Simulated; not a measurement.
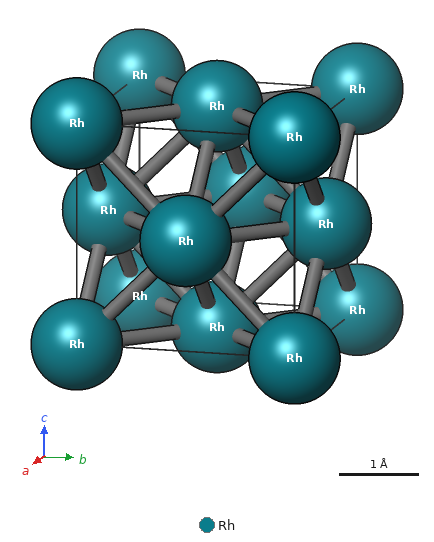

*The structure as given in the input (ball-and-stick view of the cell 4 times as large as that of the calculation, set on its symmetry axes, seen slightly off an axis). An atom can appear more than once, as a periodic image.*

# Band-structure calculation of Rh

The run: band-structure calculation of Rh (1 atom in the cell). Method and program: DFT, LDA, PAW with the program's default frozen-core files, scalar-relativistic, no spin polarisation.

Its volume is 0.45 times that of the source entry. It belongs to a series of runs on one base structure; here: volume scaled by 0.45, PAW files.

### The input
```yaml
crystal:
  lattice:
    - [0.0, 1.4382321524, 1.4382321524]
    - [1.4382321524, 0.0, 1.4382321524]
    - [1.4382321524, 1.4382321524, 0.0]
  atoms:
    - { symbol: Rh, position: [0.0, 0.0, 0.0] }
kpoints:
  mp_grid: { grid: [17, 17, 17] }
  band_path:
    path:
      - [0.0, 0.0, 0.0]
      - [0.5, 0.0, 0.5]
      - [0.625, 0.25, 0.625]
      - [0.375, 0.375, 0.75]
      - [0.0, 0.0, 0.0]
      - [0.5, 0.5, 0.5]
      - [0.5, 0.25, 0.75]
      - [0.5, 0.0, 0.5]
    npoints: 8
scf:
  occupations: { method: fermi_dirac, width: 0.05 }
hamiltonian:
  xc: lda
  pseudopotentials: { kind: paw }
output:
  forces: true
  stress: true
  eigenvalues: true
  populations: true
  dos: { projected: true, de: 0.2, e_range: [-14, 8] }
  write_density: true
  write_potential: true
  elf: true
  volumetric_format: npy
```

Launched with:
```bash
dft run input.yaml --threads 1 --pin off --max-ram 2048MiB --backend cpu --events-out ev --progress --plain --runs-dir out
```

### What the program printed
```
Engine: dft, x86_64-unknown-linux-gnu
Pseudopotentials: kind: paw
Pseudopotential: Rh, paw, valence charge 17, recommended cutoff 420 eV (normal), Rh.paw
Functional definition: SPW92
  exchange = slater_x
  correlation = pw_c
Crystal: 1 atoms, lattice volume = 5.950 Å³
Basis set: ecut = 420 eV, 113 PW (Γ)
Bands: 13, of which v1, the nominal top of the filled ones, is band 9 counted from 1 (8 counted from 0)
Symmetry: 48 space group operations
Space group: Fm-3m (ITA 225), of the structure as read, at distance tolerance 1.8e-5 Å
k-points: 165 of 4913
Non-local potential: Rh, projectors of the file, l = 0: 3, l = 1: 2, l = 2: 2, l = 3: 1
PAW form: soft (Blöchl's): semilocal exchange-correlation on the pseudo side does not see the compensation charge
PAW frozen core: Rh, regenerated for the run's functional, and the local potential with it (the file was generated under x = pbe(κ = 0.804, μ = 0.2195149727645171), c = pbe(β = 0.06672455060314922))
PAW one-centre angular grid: Rh, 590 points (default); XC on 64 Gauss nodes
Initial density: superposition of atomic densities (neutral atoms: chi_scale 0, normalization atom), corrected by the library's trained network
Initial wavefunctions: pseudopotential atomic-orbital guess
Functional: x = slater, c = lda
SCF iter   1: F=—  HF=-6268.664302 eV  |F-HF|=—  |Δ(HF+E_count)|=         —  Δρ=8.22e-1  dr2=2.06e1  ethr=1.77e-3  ⟨swp⟩=6.0  Hψ=14201  notcnv=0
preconditioner: auto → none  [metal: Δε(μ)=0.045 eV  Ē_g=45.210 eV  σ=0.050 eV  W_gap=0.22  n_scr=0 (ndim 8)  ℏωp=59.0 eV  f_vac=0.000  D(μ)=0.63/eV (n_scr^D=14)]
SCF iter   2: F=—  HF=-6261.088302 eV  |F-HF|=—  |Δ(HF+E_count)|=    7.58e0  Δρ=2.86e-1  dr2=1.48e0  ethr=1.77e-3  ⟨swp⟩=3.8  Hψ=6818  notcnv=0  defer=31
SCF iter   3: F=—  HF=-6260.660671 eV  |F-HF|=—  |Δ(HF+E_count)|=   4.28e-1  Δρ=7.57e-2  dr2=8.52e-2  ethr=1.77e-3  ⟨swp⟩=2.3  Hψ=4958  notcnv=0  defer=38
SCF iter   4: F=—  HF=-6260.650356 eV  |F-HF|=—  |Δ(HF+E_count)|=   1.03e-2  Δρ=6.46e-3  dr2=6.64e-4  ethr=5.01e-4  ⟨swp⟩=2.1  Hψ=3027  notcnv=0  defer=41
SCF iter   5: F=—  HF=-6260.650484 eV  |F-HF|=—  |Δ(HF+E_count)|=   1.28e-4  Δρ=1.09e-3  dr2=1.57e-5  ethr=3.91e-6  ⟨swp⟩=2.1  Hψ=3331  notcnv=0  defer=41
SCF iter   6: F=—  HF=-6260.650481 eV  |F-HF|=—  |Δ(HF+E_count)|=   3.84e-6  Δρ=4.28e-5  dr2=2.35e-8  ethr=5.88e-10  ⟨swp⟩=10.0  Hψ=17871  notcnv=0
SCF iter   7: F=-6260.650481 eV  HF=-6260.650481 eV  |F-HF|=1.49e-10  |Δ(HF+E_count)|=   7.28e-9  Δρ=4.78e-6  dr2=3.65e-10  ethr=1.38e-10  ⟨swp⟩=6.1  Hψ=10838  notcnv=0
SCF 1 converged in 7 iterations: F = -6260.650481 eV  dr2 = 3.65e-10
  greatest PAW one-centre occupation: 1.013 electrons in one spin orbital (limit 2), on the Rh atom at site 0 (counted from 0), in its partial waves of l = 1
```

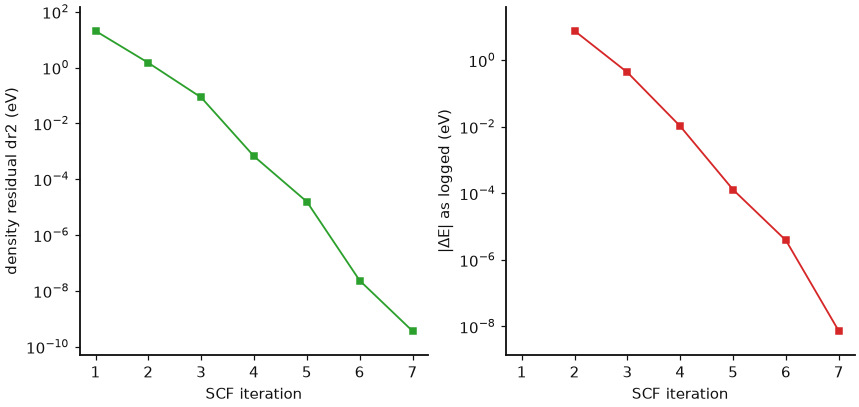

*Convergence of the self-consistent field: density residual dr2 and size of the energy change against the SCF iteration.*

The residual falls at every step.

```
NSCF: frozen V_eff on 57 k-points
SCF converged after 7 iterations
Free energy (F): -6260.650481 eV
Harris-Foulkes:  -6260.650481 eV  (|F-HF|=1.49e-10)
Internal energy: -6260.648116 eV  (E = F + TS)
E sigma→0 (E₀):  -6260.649298 eV
Entropy (-TS):   -0.002365 eV (-2.365 meV/atom)
Fermi energy:    58.998360 eV
--- Per-component energies (eV) ---
  E_band       = 439.237877
  E_kinetic    = 644.723681
  E_local      = -526.262171  (includes V_loc(G=0)·N_el)
  E_nonlocal   = 391.187575
  E_hartree    = 261.755763
  E_xc         = -237.290027
  E_vxc        = -300.134098  (∫ρ·V_xc dr)
  E_paw        = -3478.833287  (= ΣΔE_a)
  E_vpaw       = -293.789888  (= ΣTr[D̂ρ^β])
  E_aug_tail   = 0.000802  (compensation charges beyond the density's cutoff)
  E_ewald      = -3316.552934
  E_core_change = 0.622482  (= ΣΔE_core)
  E_smearing   = -0.002365  (= −TS)
  E_closure    = 0.000000  (closes the sum)
  Σ components = -6260.650481   (vs F -6260.650481, Δ=0.00e0)
--- Forces (eV/Å), atoms counted from 1 ---
  atom   1  Rh    -0.00000000     0.00000000     0.00000000
  max |Σ_I F_I| component: 1.40e-31 eV/Å
--- Stress (GPa, compression-positive) ---
     1643.408254      -0.000000      -0.000000
       -0.000000    1643.408254      -0.000000
        0.000000      -0.000000    1643.408254
  P = ⅓ Tr σ = 1643.4083 GPa (16434.083 kbar)
--- Band table (eV; the first three rows and the last of 165) ---
  k-point 0: bands = ["-26.9247", "10.9410", "10.9410", "10.9410", "46.3897", "48.1192", "48.1192", "48.1192", "55.3945", "55.3945", "68.5929", "79.4988", "79.4988"]
  k-point 1: bands = ["-26.8439", "10.5904", "10.8996", "10.8996", "46.7011", "47.9651", "48.2949", "48.2949", "55.2070", "55.2070", "69.2713", "78.5842", "80.1171"]
  k-point 2: bands = ["-26.6090", "9.6159", "10.7826", "10.7826", "46.5701", "48.6257", "48.7422", "48.7422", "54.7990", "54.7990", "71.0250", "76.8478", "81.8743"]
  k-point 164: bands = ["-23.2585", "4.6256", "5.1605", "7.3859", "43.2999", "47.0708", "48.7529", "53.9647", "62.6372", "77.3240", "78.8146", "80.7915", "83.1074"]
--- Löwdin populations: 1 site ---
  site symbol       q [e]
     0     Rh     16.8797
  spilling = 0.007079 (of n_electrons = 17.000000)
```

### File rho_z.tsv
```
# z_ang	rho[e/angstrom^3]
# format = dft-planar-average/11
# lattice	0.000000000	1.438232152	1.438232152
# lattice	1.438232152	0.000000000	1.438232152
# lattice	1.438232152	1.438232152	0.000000000
# sites	1
# site	45	0.000000000	0.000000000	0.000000000
0.000000	4.534397e0
0.135598	4.380548e0
0.271196	3.949573e0
0.406793	3.326534e0
0.542391	2.638152e0
0.677989	2.016373e0
0.813587	1.551405e0
0.949185	1.298789e0
1.084783	1.298789e0
1.220380	1.551405e0
1.355978	2.016373e0
1.491576	2.638152e0
1.627174	3.326534e0
1.762772	3.949573e0
1.898370	4.380548e0
```

### File v_z.tsv
```
# z_ang	v_es[eV]	v_tot[eV]
# format = dft-planar-average/11
# xc	lda
# density_cutoff_ev	1680
# datasets	Rh=:simpson_from_first_knot:soft:shift=-1665270
# lattice	0.000000000	1.438232152	1.438232152
# lattice	1.438232152	0.000000000	1.438232152
# lattice	1.438232152	1.438232152	0.000000000
# sites	1
# site	45	0.000000000	0.000000000	0.000000000
0.000000	7.423853e0	-1.475413e1
0.135598	8.427091e0	-1.355198e1
0.271196	1.133769e1	-1.006730e1
0.406793	1.585231e1	-4.673463e0
0.542391	2.148707e1	2.024474e0
0.677989	2.752028e1	9.136216e0
0.813587	3.287994e1	1.538987e1
0.949185	3.610956e1	1.913185e1
1.084783	3.610956e1	1.913185e1
1.220380	3.287994e1	1.538987e1
1.355978	2.752028e1	9.136216e0
1.491576	2.148707e1	2.024474e0
1.627174	1.585231e1	-4.673463e0
1.762772	1.133769e1	-1.006730e1
1.898370	8.427091e0	-1.355198e1
```

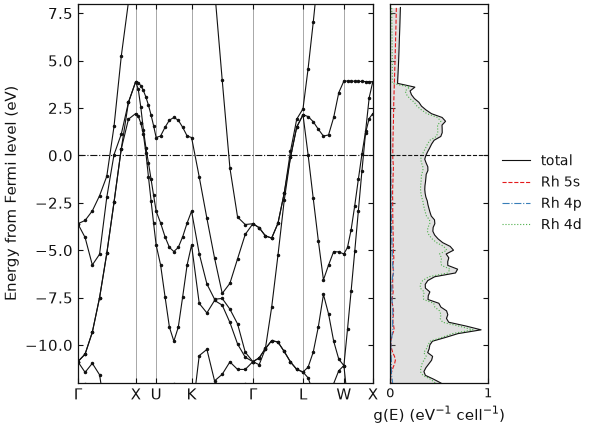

*Band structure along Γ–X–U–K–Γ–L–W–X and density of states (projected on Löwdin-orthogonalised atomic shells), with energies from the Fermi level.*

Bands cross the Fermi level: a metal at this level of theory.

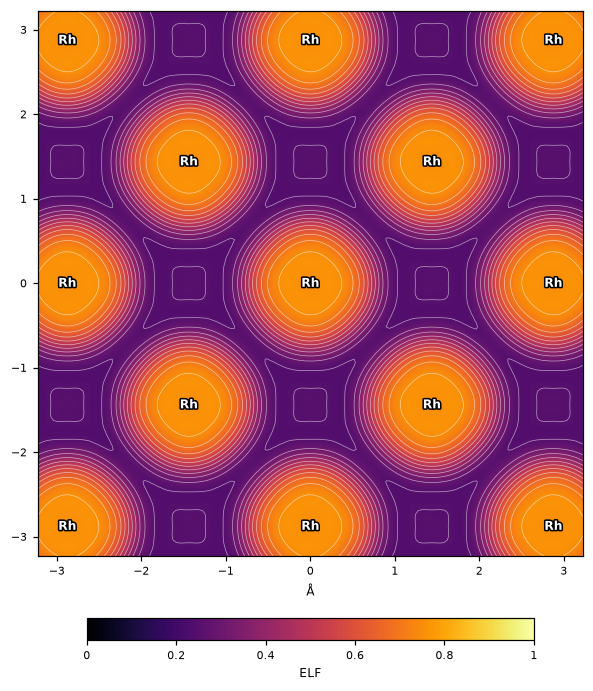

*Electron localisation function on the (001) plane of the conventional cell.*

The section cuts through Rh sites. Rh–Rh (2.03 Å): the ELF is about 0.25 at the midpoint (no shared electron pair). The strong features right at Rh lie inside the PAW spheres (semicore, d or f shells) and say nothing about bonding. Core electrons are frozen (PAW), so the fields are smoothed inside the atomic spheres.

### Key numbers

```tsv
quantity	value
outcome	converged
space group (tolerance 0.01 Å)	Fm-3m (225)
electrons treated	17
free energy	−6260.6505 eV
Fermi energy	58.998 eV
pressure	1643.41 GPa
electronic character	metal
largest force (length of the vector)	under 0.001 eV/Å
hardware	1 thread of Intel Xeon (Granite Rapids), 32 GiB of memory available, shared host
wall time	1.4 s
peak memory	0.32 GiB
```

### Notes

The cell is under a pressure of 1643 GPa at this level, so it is not at its equilibrium volume.
